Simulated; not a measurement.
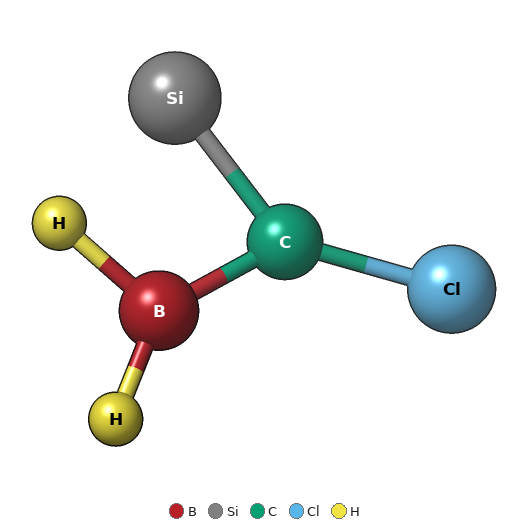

The picture shows the input geometry.

Input file:

```yaml
crystal:
  periodic: [false, false, false]
  atoms:
    - {symbol: B, position_ang: [-0.019664, 0.769470, -0.022757]}
    - {symbol: Si, position_ang: [-1.291484, -1.082817, 0.833114]}
    - {symbol: C, position_ang: [0.374234, -0.795282, -0.191382]}
    - {symbol: Cl, position_ang: [1.792542, -1.743464, -1.009882]}
    - {symbol: H, position_ang: [-1.250345, 0.856393, 0.720647]}
    - {symbol: H, position_ang: [0.394716, 1.995699, -0.329739]}
basis:
  gaussian: {orbitals: def2-SVP}
hamiltonian: {xc: pbe, dispersion: d4}
relax: {f_tol: 0.03, max_steps: 250}
```

Command:

```sh
dft run in.yaml --threads 2 --pin off --events-out ev --progress --plain --max-ram 4352MiB
```

Output (its end):

```
mean field -22124.86671717 eV, -813.0738550828 hartree, gradient 2.0e-5 eV, S^2 0.000000; 1 other end points of the search recorded, 0 dependent functions left out
the calculation of the forces begins
reference -22124.86674721 eV, -813.0738561865 hartree; 22, 22 occupied and 52, 52 virtual orbitals, 819 factors
Total energy: -22125.02877874 eV, -813.0798107354 hartree
Atom 0 at    -0.015210     0.691784    -0.021969 Å, force    -0.007593     0.007823     0.004394 eV/Å
Atom 1 at    -1.172397    -0.979321     0.756116 Å, force     0.010522    -0.004426    -0.006145 eV/Å
Atom 2 at     0.343211    -0.720569    -0.175839 Å, force    -0.012868    -0.004757     0.007642 eV/Å
Atom 3 at     1.621352    -1.579855    -0.913343 Å, force     0.002309     0.003090    -0.001359 eV/Å
Atom 4 at    -1.128295     0.776894     0.650101 Å, force     0.002322     0.004296    -0.001524 eV/Å
Atom 5 at     0.351338     1.811066    -0.295065 Å, force     0.005307    -0.006026    -0.003008 eV/Å
Dipole moment:    -0.181009     0.038905     0.108149 e Å
```

Cost: the calculation behind this (6 atoms in its input) took 14 s of wall time on 2 threads of Intel Xeon Platinum 8175M. The host was shared, and the program was a development build.
